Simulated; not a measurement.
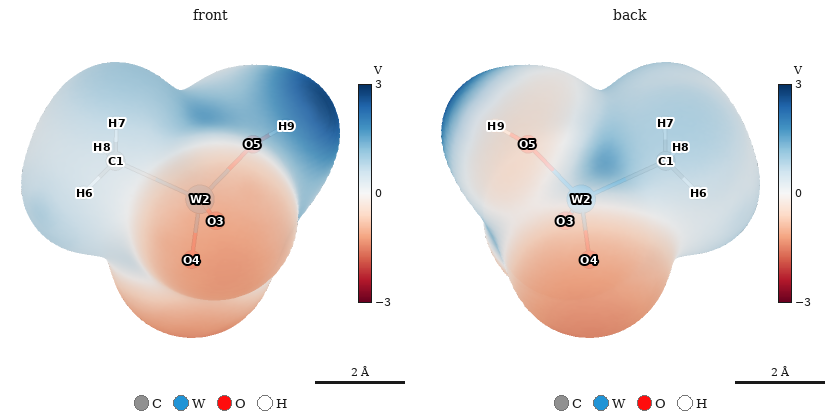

CH₄O₃W (SMILES [CH3][W](=[O])(=[O])[OH]). The electrostatic potential painted on the density surface at 0.001 e/bohr³, seen from the front and from behind; the colour scale runs from red (negative) to blue (positive).

Geometry: PBE0-D4/def2-TZVP; core potentials replace the inner electrons of W.

All numbers below come from RKS PBE0-D4/def2-TZVPP.

```json
{"atom": "C", "x (Å)": "-0.9229", "y (Å)": "-0.8405", "z (Å)": "-0.5468"}
{"atom": "W", "x (Å)": "0.7772", "y (Å)": "0.2086", "z (Å)": "0.1304"}
{"atom": "O", "x (Å)": "1.4377", "y (Å)": "-0.7556", "z (Å)": "1.3693"}
{"atom": "O", "x (Å)": "1.8391", "y (Å)": "0.2435", "z (Å)": "-1.2022"}
{"atom": "O", "x (Å)": "0.2612", "y (Å)": "1.9295", "z (Å)": "0.6841"}
{"atom": "H", "x (Å)": "-0.6403", "y (Å)": "-1.8349", "z (Å)": "-0.8993"}
{"atom": "H", "x (Å)": "-1.6445", "y (Å)": "-0.9500", "z (Å)": "0.2677"}
{"atom": "H", "x (Å)": "-1.3861", "y (Å)": "-0.2954", "z (Å)": "-1.3741"}
{"atom": "H", "x (Å)": "0.2786", "y (Å)": "2.2949", "z (Å)": "1.5709"}
```

Describe the electrostatic potential map.

The most negative region (about −1.4 V, or −32 kcal/mol for a unit charge) lies over O4, the most positive (about +2.7 V, or +62 kcal/mol for a unit charge) over H9. O4 is a likely acceptor of a hydrogen bond.

Timing: a run of the PBE0-D4/def2-TZVPP single point behind this (9 atoms in its input) took 2.2 s of wall time on 4 threads of Arm Neoverse V2. Command: `dft run in.yaml --threads 4 --pin off --events-out ev --progress --plain --max-ram 10444MiB`. The host was shared with other jobs. The program was a development build.
